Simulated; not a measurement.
# Calculations on CH7Si2

**1. Relaxation**

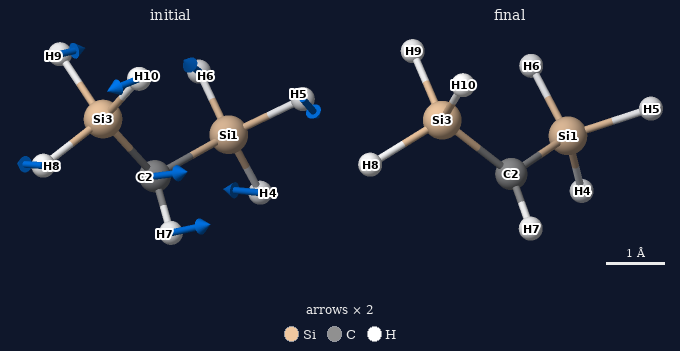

The structure of CH7Si2 (charge −1) before (left) and after (right) a relaxation, at one scale. The blue arrows give the displacements, 2 times their true length.

Style: ball-and-stick. Shown from a free direction.

The run was meant to prepare an end point of a later path (torsion) calculation, from a guessed geometry; whether the relaxed structure still is that end point isn't judged here.

Computed with RKS B3LYP-D4/cc-pVDZ. (no spin polarisation; force threshold 0.015 eV/Å; at most 40 steps)

> Describe what moved and what it gained.

The energy falls by 0.084 eV in 11 geometry steps. Largest force component: 0.65 eV/Å at the start, 0.0046 eV/Å at the end. The atom that moves furthest after the best rigid fit is H7 (0.48 Å). By element the largest moves are H 0.48 Å, C 0.40 Å, Si 0.03 Å. Among the contacts that change: Si1–H4 1.498 → 1.532 Å, Si1–H5 1.517 → 1.543 Å, C2–Si3 1.824 → 1.799 Å, Si1–H6 1.491 → 1.516 Å. Among the angles between lasting bonds that change: Si1–C2–H7 112.5° → 116.7°, C2–Si1–H5 125.1° → 121.1°, C2–Si1–H4 111.4° → 115.1°. Among other motions, groups turn about Si1–C2 by about 25°, C2–Si3 by about 25°. The run took 43 s on 1 thread of Arm Neoverse V1 (shared host), peak memory 0.16 GiB.

**2. Relaxation**

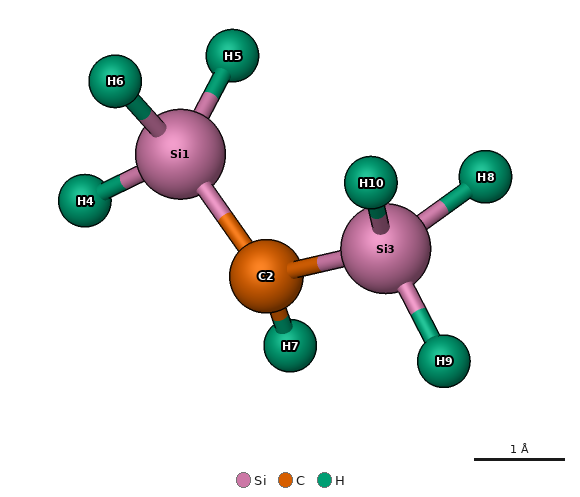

Starting structure of CH7Si2 (charge −1). A ball-and-stick model, seen from a free direction.

The run was meant to prepare an end point of a later path (torsion) calculation, from a guessed geometry; whether the relaxed structure still is that end point isn't judged here.

Computed with RKS B3LYP-D4/cc-pVDZ.

Input file:
```yaml
crystal:
  periodic: [false, false, false]
  atoms:
    - { symbol: Si, position_ang: [-1.10862, 0.88093, -0.7409] }
    - { symbol: C, position_ang: [-0.34189, -0.68602, -0.20833] }
    - { symbol: Si, position_ang: [1.13874, -0.72171, 0.85647] }
    - { symbol: H, position_ang: [-2.33856, 0.63796, -1.56123] }
    - { symbol: H, position_ang: [-0.43032, 1.93834, -1.591] }
    - { symbol: H, position_ang: [-1.57203, 1.71269, 0.40691] }
    - { symbol: H, position_ang: [-0.29526, -1.42656, -1.0175] }
    - { symbol: H, position_ang: [2.31128, -0.07147, 0.18728] }
    - { symbol: H, position_ang: [1.59326, -2.10829, 1.16355] }
    - { symbol: H, position_ang: [1.24221, -0.08851, 2.23055] }
total_charge: -1
basis:
  gaussian: { orbitals: cc-pVDZ }
hamiltonian:
  xc: b3lyp
  dispersion: d4
relax:
  f_tol: 0.015
  max_steps: 40
output:
  orbitals: {}
```

Launched with:
```bash
dft run input.yaml --threads 1 --pin off --max-ram 2048MiB --backend cpu --events-out ev --progress --plain --runs-dir out
```

Q: Where does the relaxation end?

A: Over 10 geometry steps the energy falls by 5.51 kcal/mol. Largest force component: 0.83 eV/Å at the start, 0.012 eV/Å at the end. The forces were under the threshold at step 6 (counted from 0), but the run went on from there. The atom that moves furthest after the best rigid fit is H8 (0.58 Å). By element the largest moves are H 0.58 Å, C 0.40 Å, Si 0.08 Å. Near-neighbour distances that change, for instance: Si3–H8 1.498 → 1.543 Å, Si3–H9 1.491 → 1.532 Å, Si1–H4 1.498 → 1.532 Å, Si1–H5 1.517 → 1.543 Å. Among the angles between lasting bonds that change: C2–Si3–H10 125.2° → 112.2°, C2–Si3–H8 111.5° → 121.2°, H8–Si3–H9 104.9° → 99.3°. Among other motions, groups turn about Si1–C2 by about 25°, C2–Si3 by about 25°.

The structure at the end:

```xyz
10

Si   -1.1315    0.8644   -0.7216
C    -0.0819   -0.5788   -0.4910
Si    1.1749   -0.7305    0.7880
H    -2.5683    0.5593   -1.1562
H    -0.7825    1.9491   -1.7618
H    -1.2755    1.6761    0.5506
H    -0.0161   -1.2843   -1.3345
H     2.6583   -0.4277    0.4909
H     1.3243   -2.1322    1.3875
H     0.8969    0.1719    1.9739
```

After the run, drawn alike:

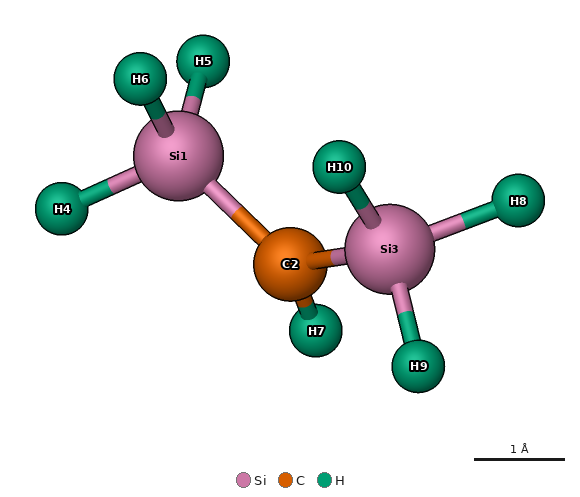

**3. Path**

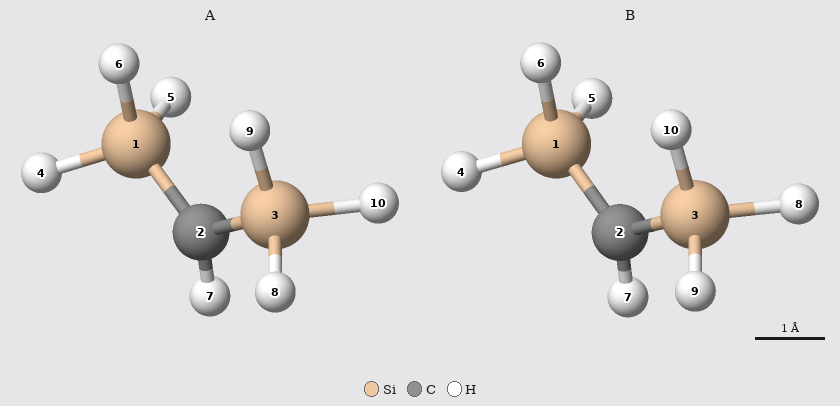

The two relaxed end points of a path for CH$_{7}$Si$_{2}$ (charge −1). The picture is a ball-and-stick view, seen from a free direction.

Method: RKS B3LYP-D4/cc-pVDZ.

Run with 5 movable images; climbing image; force threshold 0.05 eV/Å; iteration limit 60.

Start:
```xyz
10

Si   -1.1243    0.8607   -0.7367
C    -0.0699   -0.5739   -0.4778
Si    1.1214   -0.7412    0.8601
H    -2.5377    0.5466   -1.2371
H    -0.7413    1.9600   -1.7488
H    -1.3315    1.6558    0.5371
H     0.0399   -1.2669   -1.3271
H     1.2434   -2.1503    1.4483
H     0.7828    0.1450    2.0424
H     2.6172   -0.4358    0.6395
```

End:
```xyz
10

Si   -0.9826    0.9187   -0.8566
C    -0.3565   -0.6341   -0.1974
Si    1.0451   -0.7739    0.9226
H    -2.5049    0.9920   -1.0096
H    -0.5680    1.4186   -2.2560
H    -0.6242    2.0996    0.0238
H    -0.6687   -1.5548   -0.7154
H     2.4579   -1.1042    0.3978
H     0.9165   -1.8659    1.9892
H     1.2854    0.5041    1.7016
```

> What barrier does the band find between them, and by what path?

The barrier is about 1.25 kcal/mol in both directions, with image 3 at the top; the ends have the same energy. The motion is a rotation about the C2–Si3 bond by about 120°. No bond forms or breaks between the ends. Bond angles that change up to the highest image, for instance: C2–Si3–H9 112.2° → 119.1°, C2–Si3–H8 115.1° → 111.1°. The band converged in 23 iterations. The largest component of the band force went from 3.4 to 0.044 eV/Å. The climbing image converged on the top of the path. Its vibrational analysis gives one imaginary mode (163i cm⁻¹), as a transition state must have.

Energies of the converged images:

```csv
image,path (Å),E (kcal/mol)
0,0.00,0.00
1,0.60,0.27
2,1.21,0.88
3,1.81,1.25
4,2.81,0.46
5,3.80,0.03
6,4.79,0.00
```

The geometry at the top of the path:

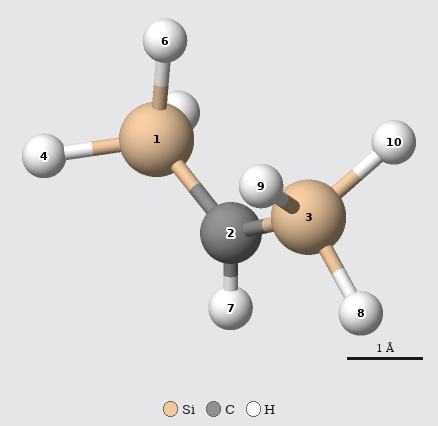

Cost: 5.6 min on 1 thread of Arm Neoverse V1, with other jobs on the host, peak memory 0.26 GiB.
